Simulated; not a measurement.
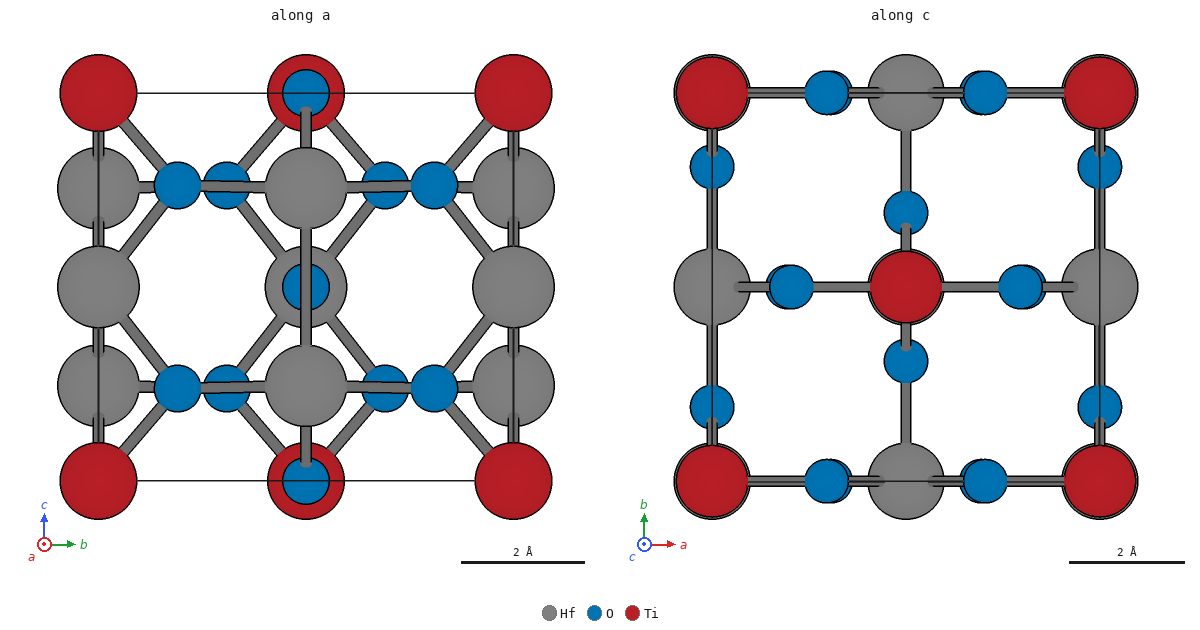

Structure drawing (ball-and-stick), viewed along the a axis and along the c axis. Thin lines show the conventional unit cell, with boundary atoms drawn in all their periodic places.

Hf₃TiO₈, space group Cmmm (No. 65), a = 6.75 Å, b = 6.76 Å, c = 6.32 Å, α = 90.00°, β = 90.00°, γ = 90.00°.

Run with difference of finished runs, DFT, PBE0, plane waves, PAW and these settings: plane-wave cutoff 420 eV.

### What does the calculation say: metal or gapped?

An insulator at this level, with a gap of 5.03 eV.

Starting structure: a structure type filled with these elements by a generator (whether the compound takes this form wasn't checked). Earlier steps of the study, as a rule a relaxation of our own, may have changed the cell and positions, so they can lie some per cent off the listed ones. It went into a calculation with the program.
